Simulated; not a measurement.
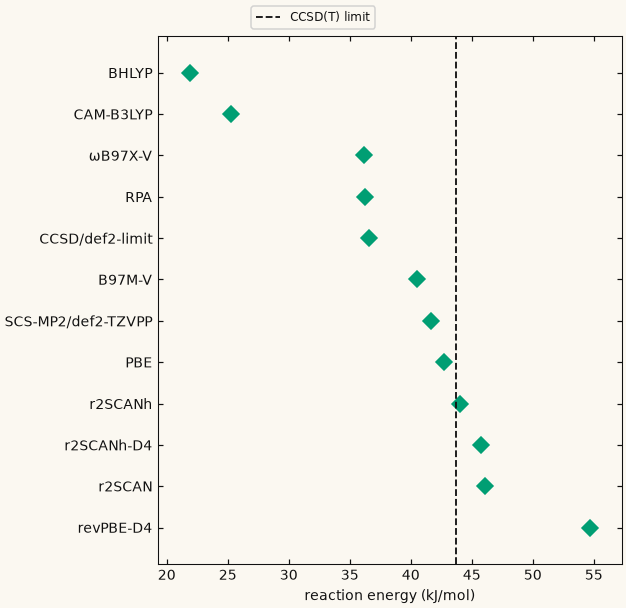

Electronic reaction energy of BHSeCl₂ (ClB(Cl)[SeH]) + H₂ ([H][H]) → BHCl₂ (ClBCl) + H₂Se ([SeH2]) (SMILES in brackets) at several levels (functionals in def2-TZVPP unless a basis is named), isolated molecules at PBE0-D4 triple-zeta geometries, minima by their frequencies, no zero-point or thermal terms. The line is frozen-core CCSD(T) at the basis limit (MP2 extrapolated from triple and quadruple zeta, plus CCSD(T) less MP2 in a smaller set). RPA holds a correlation term that converges slowly with the basis, so part of the distance to the limit is basis error. No dispersion term is added to BHLYP, CAM-B3LYP, PBE, r2SCANh and r2SCAN. The distance of SCS-MP2/def2-TZVPP to the limit includes basis error. The limit lies 4.5 kJ/mol from CCSD(T)/def2-TZVPP, so the line itself is uncertain by a part of that.

What range do the values span, the line included?

From 21.9 kJ/mol (BHLYP) to 54.7 kJ/mol (revPBE-D4).

Give the values.

```csv
level,kJ/mol,less CCSD(T) limit
BHLYP,21.9,−21.9
CAM-B3LYP,25.3,−18.5
ωB97X-V,36.1,−7.6
RPA,36.3,−7.5
CCSD/def2-limit,36.6,−7.2
B97M-V,40.5,−3.2
SCS-MP2/def2-TZVPP,41.6,−2.1
PBE,42.7,−1.0
r2SCANh,44.0,0.3
r2SCANh-D4,45.8,2.0
r2SCAN,46.1,2.4
revPBE-D4,54.7,10.9
CCSD(T) limit,43.7,0.0
```

Known limits of this run: no scalar relativity up to krypton; outer-core shells are correlated without core-valence functions, which makes the correlated values less sure.
